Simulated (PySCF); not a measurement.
## Electronic structure of C₃H₈N₂OSi₂ in real space

Input file:

```
{"job": {"kind": "uv", "xc": "CAM-B3LYP", "basis": "def2-SVPD", "nstates": 8, "ntriplets": 3}, "charge": 0, "multiplicity": 1}
N     -1.012736     3.210769     0.780574
C     -1.406009     2.166382     0.521541
C     -1.839446     0.852965     0.178192
Si    -0.402028    -0.156897    -0.612796
C     -1.183744    -1.893097    -0.842178
O     -2.078324    -2.314289    -0.150023
Si     1.432030    -0.234117     0.809885
N      2.801630    -0.193765    -0.235884
H     -2.182975     0.340537     1.079327
H     -2.687300     0.927259    -0.505316
H     -0.228992     0.355328    -1.985916
H     -0.743527    -2.556246    -1.616810
H      1.581655    -1.502081     1.532831
H      1.353798     0.845626     1.811162
H      2.875194     0.532307    -0.931466
H      3.713175    -0.371738     0.155465
```

Command:

```sh
OMP_NUM_THREADS=1 python probes_run.py task.json out
```

Geometry: GFN2-xTB.

Method: CAM-B3LYP/def2-SVPD, SCF density, gas phase in PySCF.

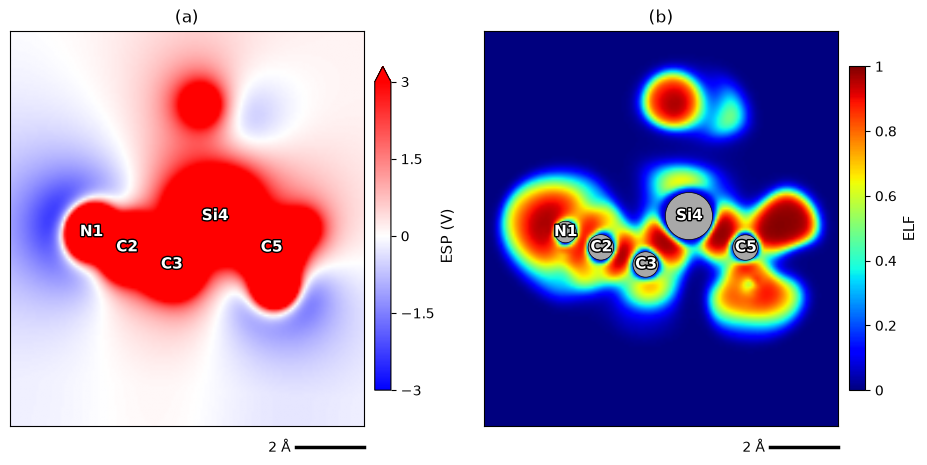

Figure 1. (a) molecular electrostatic potential; (b) electron localisation function on the plane of atoms C3, Si4 and C5. Grey discs cover the atomic cores in the ELF map.

What do the fields say about this system?

Atoms in the plane: N, C and Si. C–N (1.15 Å): the ELF peaks at about 0.85 between the atoms; a short, multiple covalent bond. C–C (1.43 Å): the ELF peaks at about 0.95 between the atoms, as expected for localised, covalent bonding. C–Si (1.92 Å): the ELF peaks at about 1 between the atoms, as expected for localised, covalent bonding. The ELF also peaks beside O6 and N1, away from the bonds: lone-pair regions. In this plane, outside the dense part of the molecule, the potential is most negative (−2.3 V) near N1.

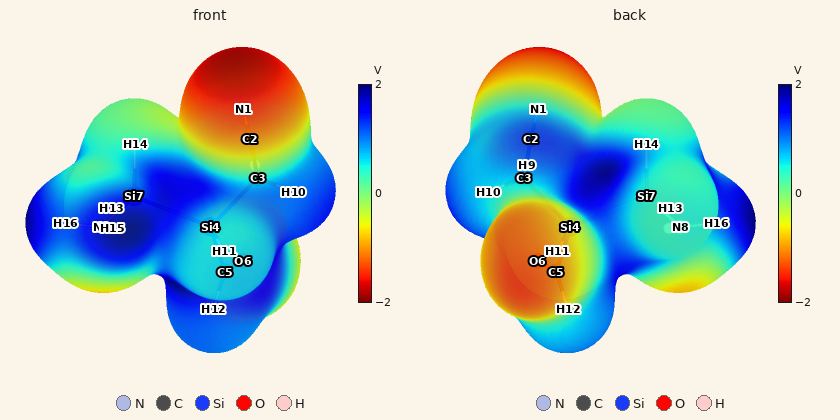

Figure 2. The molecular electrostatic potential painted on the density surface at 0.002 e/bohr³, seen from the front and from behind; the colour scale runs from red (negative) to blue (positive).

Where is the surface potential most negative and most positive?

The most negative region (about −1.9 V) lies over N1, the most positive (about +2.0 V) over Si4, Si7, H15 and H16. N1 is a likely acceptor of a hydrogen bond.

Time and hardware: the TDDFT CAM-B3LYP/def2-SVPD run behind this (16 atoms in its input) took 2 min (wall time) on one thread of Arm Neoverse N1, with a peak memory of 1 GiB. The host was shared with other jobs, which can slow a run.
